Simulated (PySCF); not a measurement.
Run report: C7H10F2, NMR shielding calculation

The run: NMR shielding calculation of C7H10F2. Method and program: GIAO KT2/pcSseg-1 NMR shielding, non-relativistic, IEF-PCM chloroform (PySCF 2.14.0).

The geometry comes from this level: GFN2-xTB. Figures and captions count atoms from 1; the log counts them from 0 in places.

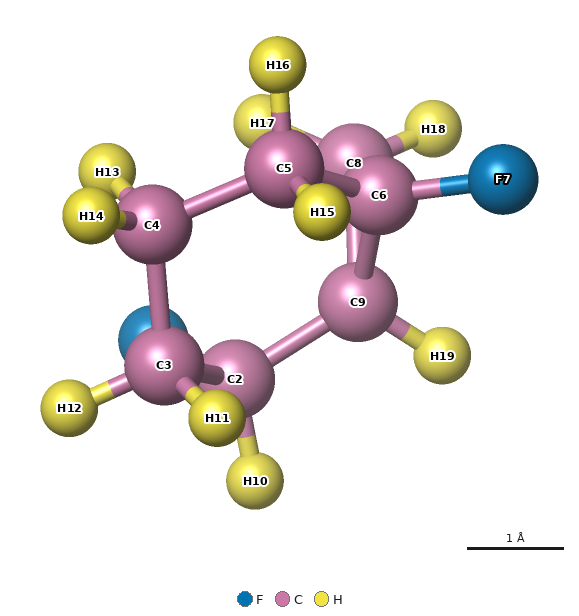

**Figure 1.** The structure (ball-and-stick view, seen at a tilt; atoms are numbered from 1 in the order of the input).

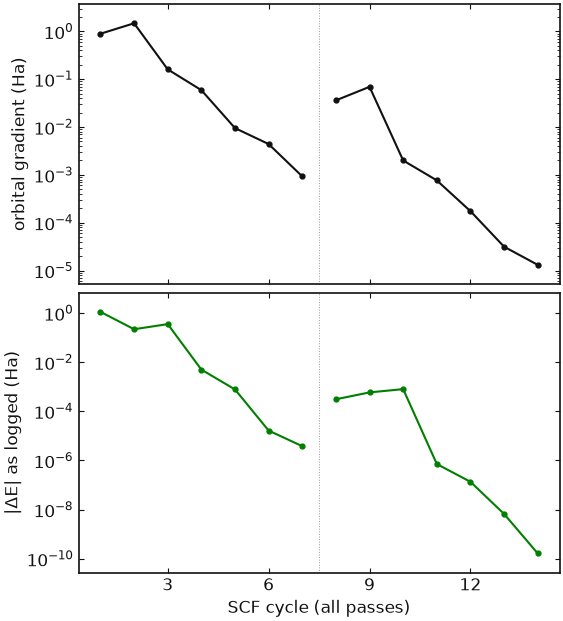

**Figure 2.** Convergence of the self-consistent field: orbital gradient and size of the energy change against the SCF cycle. The dotted line marks the change from a coarse to the final integration grid. The first 7 cycles use a coarse grid, the final grid takes over at cycle 8, and the field converges after 14 cycles in all.

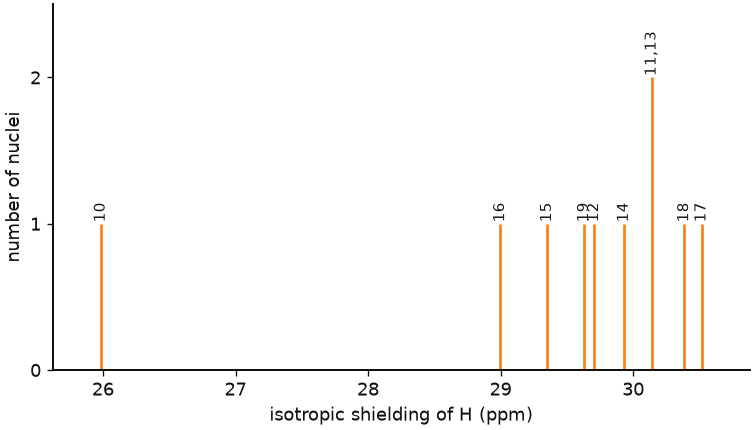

**Figure 3.** Isotropic shieldings of the hydrogen nuclei in this fixed geometry, labelled by atom number; shielding grows to the right, so chemical shift grows to the left. The least shielded is H10 (26.0 ppm), the most shielded H17 (30.5 ppm).

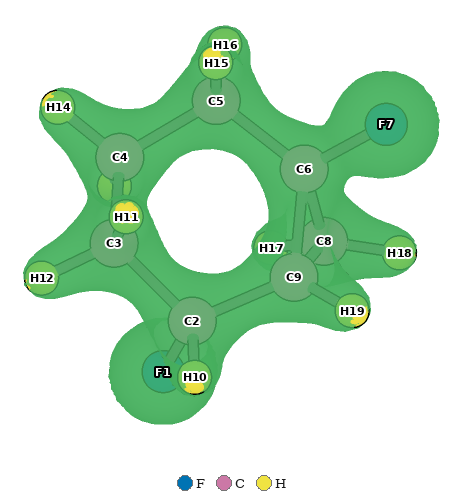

**Figure 4.** Isosurface of the electron density at 1 e/Å³ (green), seen at a tilt. At this value the surface is in one piece. On the grid the lowest density along these lines, outside the cores, is 1.6 e/Å³ (C–F, 1.38 Å), 1.7 e/Å³ (C–C, 1.49 Å) and 1.9 e/Å³ (C–H, 1.08 Å).

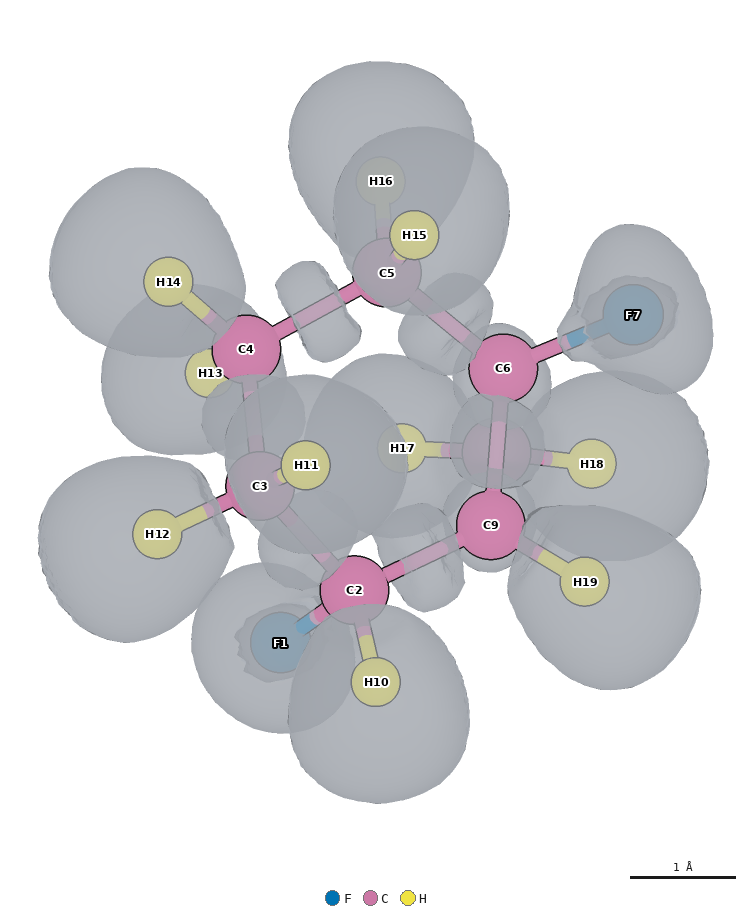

**Figure 5.** Isosurface of the electron localisation function at 0.75 (grey), seen at a tilt. Core shells and regions of very low density are left out. Profiles from the grid: C–F (1.38 Å): the ELF peaks at about 0.80 between the atoms, which marks a shared but strongly polarised pair. C–C (1.49 Å): the ELF peaks at about 0.90 between the atoms, as expected for localised, shared-pair bonding.

The input and output of the run follow.

**The input**
```
{"job": {"xc": "KT2", "basis": "pcSseg-1", "solvent": "chloroform", "kind": "nmr", "pop": true}, "charge": 0, "multiplicity": 1}
F      0.468270    -1.943614    -1.213287
C      0.285796    -1.509625     0.093917
C     -1.175233    -1.100099     0.264587
C     -1.457314     0.221564    -0.443823
C     -0.707266     1.362800     0.238301
C      0.754242     1.033359     0.413571
F      1.344050     1.851363     1.351961
C      1.635130     0.588561    -0.701969
C      1.252733    -0.382418     0.393420
H      0.514937    -2.382705     0.717591
H     -1.386793    -1.006733     1.330876
H     -1.804690    -1.890376    -0.147093
H     -1.154893     0.138633    -1.488946
H     -2.527126     0.432834    -0.422055
H     -1.128033     1.537311     1.232564
H     -0.809572     2.287797    -0.334560
H      1.199401     0.451664    -1.678538
H      2.652817     0.945879    -0.715092
H      2.033741    -0.626945     1.101113
```

The first line tells a small driver script what to run in PySCF; the rest is the geometry in Å.

Run as:
```bash
OMP_NUM_THREADS=1 python <driver script> task.json out
```

**Output**
```
coarse grid: 15976 points
cycle   1  E = -479.5619801204  dE =  1.118e+00  |g| = 8.904e-01  |ddm| = 3.908e+00
cycle   2  E = -479.3431250539  dE =  2.189e-01  |g| = 1.474e+00  |ddm| = 2.061e+00
cycle   3  E = -479.6967318336  dE = -3.536e-01  |g| = 1.604e-01  |ddm| = 1.433e+00
cycle   4  E = -479.7017034201  dE = -4.972e-03  |g| = 5.900e-02  |ddm| = 1.911e-01
cycle   5  E = -479.7024785438  dE = -7.751e-04  |g| = 9.501e-03  |ddm| = 6.906e-02
cycle   6  E = -479.7024949486  dE = -1.640e-05  |g| = 4.407e-03  |ddm| = 1.380e-02
cycle   7  E = -479.7024987434  dE = -3.795e-06  |g| = 9.289e-04  |ddm| = 4.263e-03
final grid: 155384 points
cycle   8  E = -479.7944394913  dE = -3.085e-04  |g| = 3.609e-02  |ddm| = 9.640e-02
cycle   9  E = -479.7938520828  dE =  5.874e-04  |g| = 6.924e-02  |ddm| = 8.297e-02
cycle  10  E = -479.7946496789  dE = -7.976e-04  |g| = 2.000e-03  |ddm| = 5.918e-02
cycle  11  E = -479.7946503910  dE = -7.120e-07  |g| = 7.670e-04  |ddm| = 2.650e-03
cycle  12  E = -479.7946505256  dE = -1.346e-07  |g| = 1.744e-04  |ddm| = 7.904e-04
cycle  13  E = -479.7946505322  dE = -6.615e-09  |g| = 3.154e-05  |ddm| = 2.045e-04
cycle  14  E = -479.7946505324  dE = -1.635e-10  |g| = 1.317e-05  |ddm| = 3.698e-05
converged SCF energy = -479.7946505324

GIAO shielding tensors (ppm)
atom      isotropic    diamagn.    paramagn.     s11        s22        s33       span
  0 F      364.279     476.766    -112.487    289.469    373.869    429.498    140.029
  1 C       95.992     242.680    -146.687     60.679     78.805    148.494     87.815
  2 C      150.495     250.315     -99.820    139.527    149.846    162.112     22.584
  3 C      165.867     250.252     -84.385    156.731    164.908    175.963     19.232
  4 C      152.981     248.620     -95.639    143.189    155.776    159.977     16.787
  5 C      104.585     246.269    -141.684     58.839     65.795    189.121    130.282
  6 F      350.220     474.472    -124.253    274.439    347.438    428.782    154.343
  7 C      173.743     254.504     -80.760    152.419    169.957    198.855     46.436
  8 C      159.596     254.479     -94.882    128.111    145.257    205.420     77.308
  9 H       25.984      29.388      -3.404     22.929     25.133     29.890      6.961
 10 H       30.120      31.045      -0.925     26.750     27.882     35.728      8.978
 11 H       29.706      29.371       0.334     25.565     27.487     36.065     10.500
 12 H       30.160      31.409      -1.250     27.441     28.224     34.814      7.374
 13 H       29.930      29.127       0.803     24.504     27.683     37.604     13.100
 14 H       29.350      30.158      -0.807     25.502     27.570     34.980      9.478
 15 H       28.997      28.725       0.272     25.010     26.956     35.024     10.014
 16 H       30.516      31.716      -1.200     25.401     29.237     36.910     11.510
 17 H       30.385      30.156       0.229     25.156     26.692     39.308     14.151
 18 H       29.629      31.652      -2.023     23.423     27.862     37.603     14.180
```

**Results in brief**

| quantity | value |
| --- | --- |
| outcome | converged |
| total energy | −479.794651 hartree |
| HOMO | −6.40 eV |
| LUMO | 0.46 eV |
| dipole moment | 1.51 D |
| isotropic shielding, F | 350.2 to 364.3 ppm |
| isotropic shielding, C | 96.0 to 173.7 ppm |
| isotropic shielding, H | 26.0 to 30.5 ppm |
| hardware | 1 CPU thread, shared host |
| wall time | 37 s |
| peak memory | 0.86 GiB |

Hardware used: one thread of Intel Xeon Platinum 8581C. The machine was shared with other jobs.
